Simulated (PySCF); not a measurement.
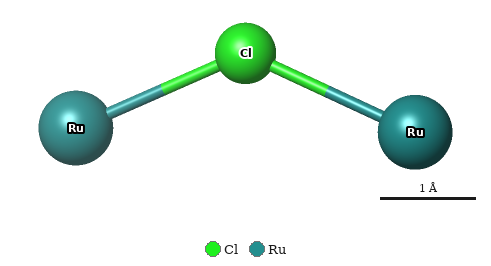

Figure 1. The input geometry (ball-and-stick view, seen at a tilt). Sticks mark near contacts.

**Run report: Ru$_{2}$Cl (charge +1), frequency calculation**

The run: frequency calculation of Ru$_{2}$Cl, charge +1. Method and program: RKS-based PBE0, Cl def2-TZVP, Ru def2-TZVP with ECP28; non-relativistic Hamiltonian with a scalar-relativistic core potential; density fitting (PySCF 2.14.0).

The input
```python
from pyscf import gto, scf, dft
mol = gto.M(atom='''
Cl     0.681343     0.000000     0.000000
Ru    -0.127568     0.000000     1.841820
Ru    -0.127568     0.000000    -1.841820''',
    basis={'Cl': 'def2-TZVP', 'Ru': 'def2-TZVP'},
    ecp={'Ru': 'def2-TZVP'},
    charge=1, spin=0)
mf = dft.RKS(mol, xc='PBE0')
mf.grids.atom_grid = (75, 302)
aux = {'Cl': 'def2-universal-JKFIT', 'Ru': 'def2-universal-JKFIT'}
mf = mf.density_fit(auxbasis=aux)
mf.conv_tol = 1e-09
mf.diis_space = 10
mf.max_cycle = 60
mf.verbose = 4
mf.kernel()
```

The script is an equivalent of the set-up of the self-consistent field. The run itself was carried out by a driver, which started from the orbitals of the step before it where there was one and computed the further properties.

Run as:
```bash
OMP_NUM_THREADS=4 python axn.py task.json out
```

What the program printed
```
init E= -649.368324370116
  HOMO = -0.381423024908656  LUMO = -0.301662636102203  gap/eV = 2.17039
cycle= 1 E= -649.368324370132  delta_E= -1.65e-11  |g|= 2.6e-06  |ddm|= 1.24e-05
  HOMO = -0.381423468956491  LUMO = -0.30166294843856  gap/eV = 2.17039
Extra cycle  E= -649.368324370143  delta_E= -1.02e-11  |g|= 4.55e-06  |ddm|= 1.03e-05
converged SCF energy = -649.368324370143
```

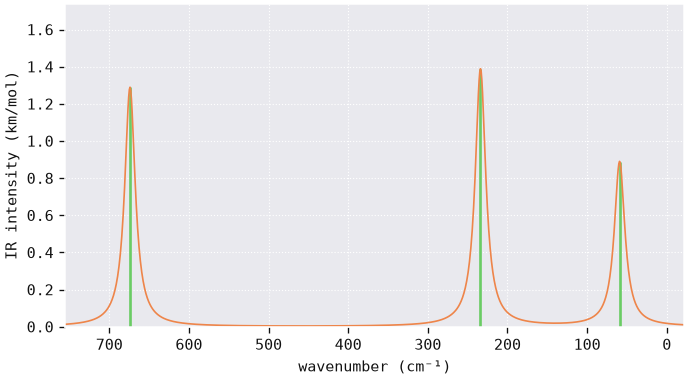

Figure 2. Harmonic infrared spectrum, unscaled: sticks (degenerate modes added up, dark ones marked on the axis) with a Lorentzian envelope of 16 cm⁻¹ full width, scaled to the tallest stick. 3 modes from 59 to 674 cm⁻¹, none imaginary. The strongest line is at 234 cm⁻¹ (1.4 km/mol). All modes, in cm⁻¹ (km/mol): 59 (0.9), 234 (1.4), 674 (1.3).

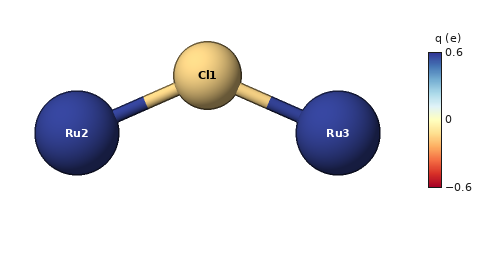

Figure 3. Mulliken charges, as the colour of each atom (ball-and-stick view, seen at an oblique angle; atoms are numbered from 1 in the order of the input; Mulliken charges depend strongly on the basis). By element: Cl −0.14 and Ru +0.57 e.

Key numbers

```tsv
quantity	value
outcome	converged
total energy	−649.368324 hartree
HOMO	−10.38 eV
LUMO	−8.21 eV
zero-point energy	0.002203 hartree
wavenumbers, lowest and highest	59 and 674 cm⁻¹
hardware	4 threads of Intel Xeon @ 2.50GHz (Skylake/Cascade Lake), 32 GiB of memory available, shared host
wall time	53 s (CPU time 3.1 min)
peak memory	1.1 GiB
```

The run takes a singlet; with an open-shell metal another spin state may lie lower.
